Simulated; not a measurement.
# Calculations on GeSiH6Cl2

### Relaxation

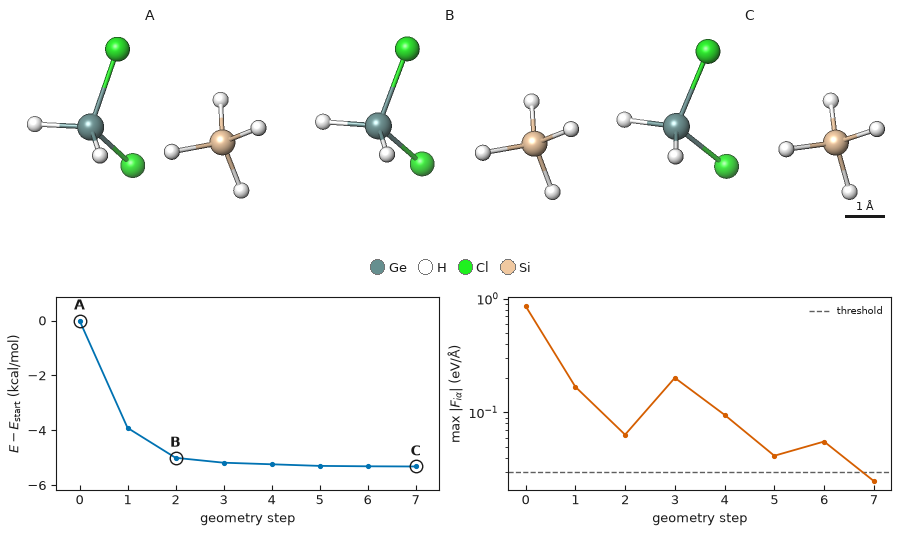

Frames of a relaxation of GeSiH6Cl2, marked on the history of the run. The picture is a ball-and-stick view, seen at a tilt.

The run was meant to prepare an end point of a later path (reaction) calculation, from a guessed geometry; whether the relaxed structure still is that end point isn't judged here.

Theory: RKS r2SCAN/def2-SVP.

Input
```yaml
crystal:
  periodic: [false, false, false]
  atoms:
    - { symbol: Ge, position_ang: [0.392355, -0.054075, -0.123279] }
    - { symbol: H, position_ang: [0.433466, 0.101257, 1.407556] }
    - { symbol: H, position_ang: [1.732672, 0.041863, -0.856074] }
    - { symbol: Cl, position_ang: [-0.851126, 1.507681, -0.94207] }
    - { symbol: Cl, position_ang: [-0.443288, -1.982171, -0.59345] }
    - { symbol: Si, position_ang: [-2.821733, 0.079651, 1.329645] }
    - { symbol: H, position_ang: [-3.037056, -0.539846, -0.003339] }
    - { symbol: H, position_ang: [-3.59697, -0.687116, 2.353318] }
    - { symbol: H, position_ang: [-3.295703, 1.493104, 1.326718] }
    - { symbol: H, position_ang: [-1.407018, 0.039653, 1.727575] }
basis:
  gaussian: { orbitals: def2-SVP }
hamiltonian:
  xc: r2scan
relax:
  f_tol: 0.03
  max_steps: 50
```

Launched with:
```bash
dft run input.yaml --threads 4 --pin off --max-ram 5120MiB --backend cpu --events-out ev --progress --plain --runs-dir out
```

What happens along the run?

The energy falls by 5.32 kcal/mol in 7 geometry steps. The largest force component goes from 0.86 to 0.025 eV/Å. The largest move after the best rigid fit is that of H2, 0.64 Å. Largest moves by element: H 0.64 Å, Ge 0.38 Å, Si 0.35 Å, Cl 0.27 Å. Some distances before and after: Ge1–Si6 3.530 → 4.259 Å, Si6–H10 1.470 → 1.494 Å, Ge1–H2 1.539 → 1.527 Å. From step 0 to 2: H2 moves most (0.35 Å), energy −5.00 kcal/mol. From step 2 to 7: H2 moves most (0.30 Å), energy −0.32 kcal/mol.

### Relaxation

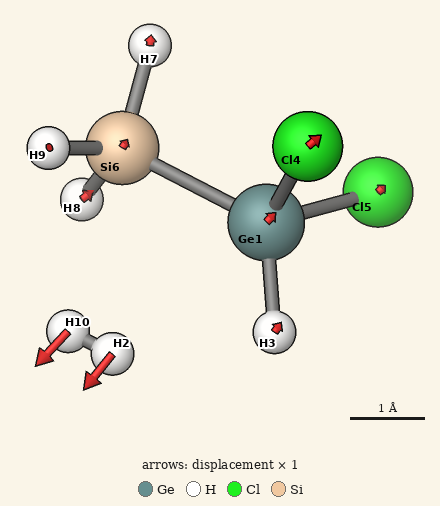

This is a relaxation of GeSiH6Cl2. The starting structure is drawn; red arrows show the displacements, at their true length. The two geometries are superimposed by the best rigid fit.

Style: ball-and-stick. Shown at a tilt.

The run was meant to prepare an end point of a later path (reaction) calculation, from a guessed geometry; whether the relaxed structure still is that end point isn't judged here.

Theory: RKS r2SCAN/def2-SVP.

The input:
```yaml
crystal:
  periodic: [false, false, false]
  atoms:
    - { symbol: Ge, position_ang: [-0.555873, -0.117284, -0.386442] }
    - { symbol: H, position_ang: [0.00898, 0.40398, 2.262418] }
    - { symbol: H, position_ang: [0.84417, -0.035729, 0.230001] }
    - { symbol: Cl, position_ang: [-0.705035, 1.543041, -1.783392] }
    - { symbol: Cl, position_ang: [-0.583543, -1.957193, -1.543988] }
    - { symbol: Si, position_ang: [-2.515468, -0.069836, 0.870561] }
    - { symbol: H, position_ang: [-3.616171, -0.36229, -0.09152] }
    - { symbol: H, position_ang: [-2.48187, -1.105131, 1.94629] }
    - { symbol: H, position_ang: [-2.697606, 1.287071, 1.468167] }
    - { symbol: H, position_ang: [-0.591985, 0.413372, 2.654505] }
basis:
  gaussian: { orbitals: def2-SVP }
hamiltonian:
  xc: r2scan
relax:
  f_tol: 0.03
  max_steps: 50
```

Command:
```bash
dft run input.yaml --threads 4 --pin off --max-ram 5120MiB --backend cpu --events-out ev --progress --plain --runs-dir out
```

### Atoms of which element are displaced furthest, and by how much?

Hydrogen: up to 0.68 Å, against 0.26 Å for chlorine.

### What happened in the run?

The largest move after the best rigid fit is that of H10, 0.68 Å. Largest moves by element: H 0.68 Å, Cl 0.26 Å, Ge 0.20 Å, Si 0.15 Å. Near-neighbour distances that change, for instance: Ge1–Si6 2.329 → 2.379 Å, H2–H10 0.718 → 0.759 Å, Ge1–Cl4 2.175 → 2.171 Å. Bond angles that change, for instance: H3–Ge1–Si6 123.4° → 121.1°. Over 7 accepted moves (8 points after the start) the energy falls by 0.157 eV. The largest force component goes from 1.4 to 0.012 eV/Å. The line search rejected the trial step at point 3 of the run, counted from 0.

Limits of the set-up: the start holds two separate molecules, 2.2 Å apart at their closest, whose relative position is a soft coordinate and is computed without a dispersion correction.

### Path

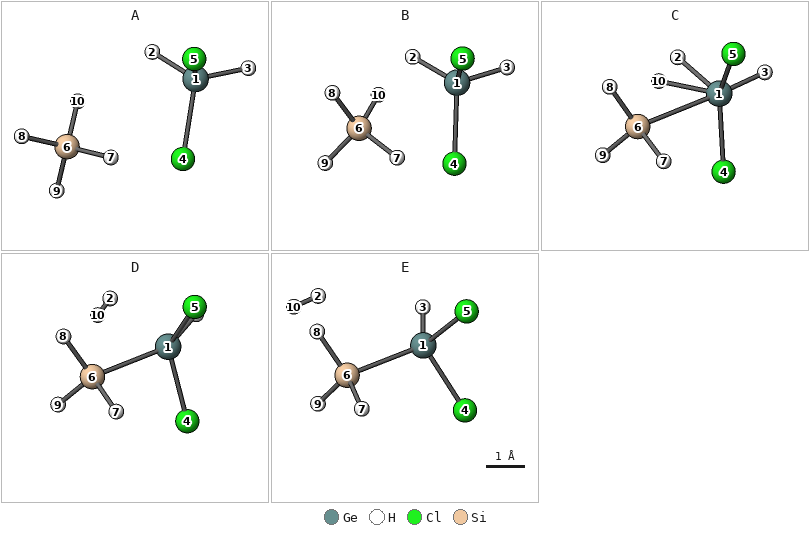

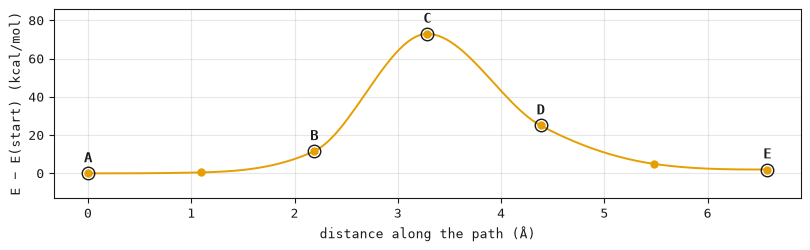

A nudged-elastic-band calculation for GeSiH6Cl2, made up at the start of GeH2Cl2 and SiH4. Images are numbered from 0 (start) to 6 (end). Frames A to E are images 0, 2, 3, 4, 6. A ball-and-stick model, seen from a free direction.

All numbers below come from RKS r2SCAN/def2-SVP. Settings: 5 movable images; climbing image; force threshold 0.03 eV/Å; iteration limit 60; starting path through a guess of the saddle point.

Read off the barrier and say what moves.

The energy climbs by 73.0 kcal/mol to image 3 and then falls by 71.0 kcal/mol, so the end point sits at +2.0 kcal/mol. Breaking: Ge1–H2 (1.53 → 1.78 at the top → 3.60 Å), Si6–H10 (1.49 → 1.96 at the top → 3.43 Å). Forming: Ge1–Si6 (4.26 → 2.63 at the top → 2.38 Å), H2–H10 (2.90 → 1.12 at the top → 0.76 Å). The band is converged.

Limits of the set-up: the start holds two separate molecules, 2.9 Å apart at their closest, whose relative position is a soft coordinate and is computed without a dispersion correction.

Wall times: r2SCAN/def2-SVP relaxation (2 runs, 10 atoms), 26 to 29 s each; r2SCAN/def2-SVP vibrational analysis, 93 s; r2SCAN/def2-SVP path search (10 atoms), 6 min. They ran on 4 threads of Arm Neoverse V1. The times give a sense of scale, and aren't a controlled comparison. The hosts were shared with other jobs. The program was a development build.
